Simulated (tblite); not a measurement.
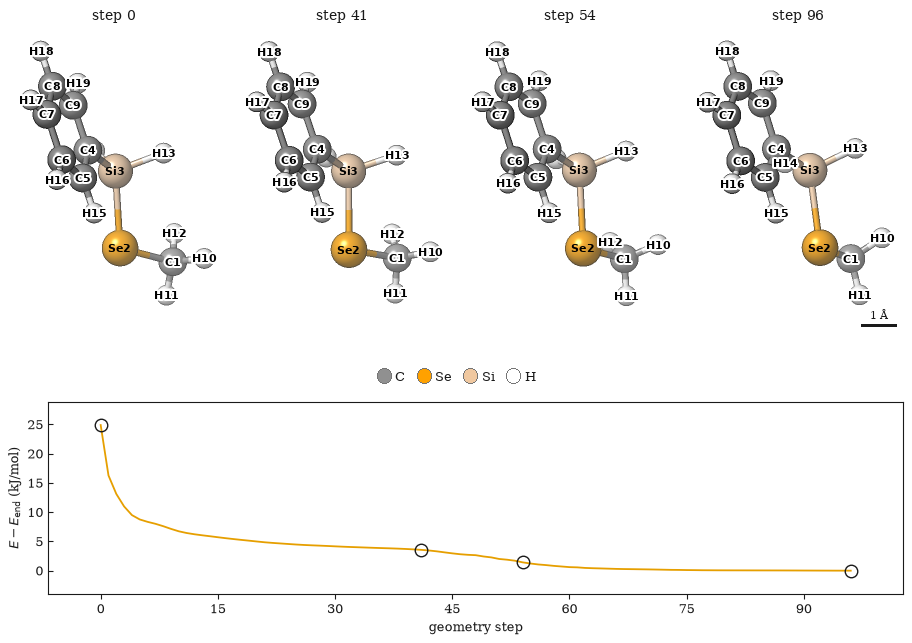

Frames of a relaxation of C$_{7}$H$_{10}$SeSi, marked on the history of the run. The picture is a ball-and-stick view, seen from a free direction.

These are results of GFN2-xTB geometry optimisation, gas phase (tblite), not measurements. 

Question: Describe the path.

Answer: H12 moves most after the best rigid fit: 1.01 Å. Largest moves by element: H 1.01 Å, Se 0.68 Å, Si 0.32 Å, C 0.19 Å. Some distances before and after: Se2–Si3 2.242 → 2.280 Å, C1–H12 1.122 → 1.086 Å, Si3–C4 1.849 → 1.879 Å, C1–Se2 1.979 → 1.949 Å. Among the angles between lasting bonds that change: C1–Se2–Si3 106.2° → 96.6°, C4–Si3–H13 104.4° → 112.0°, Se2–Si3–C4 113.4° → 107.4°. Among other motions, torsion angles change about C1–Se2 by about 25°, Se2–Si3 by about 25°. Over 96 geometry steps the energy falls by 24.9 kJ/mol. The run took 1.6 s on 1 thread of Arm Neoverse N1 (shared host). From step 0 to 41: H12 moves most (0.30 Å), energy −21.3 kJ/mol. From step 41 to 54: H12 moves most (0.40 Å), energy −2.14 kJ/mol. From step 54 to 96: H10 moves most (0.38 Å), energy −1.42 kJ/mol.
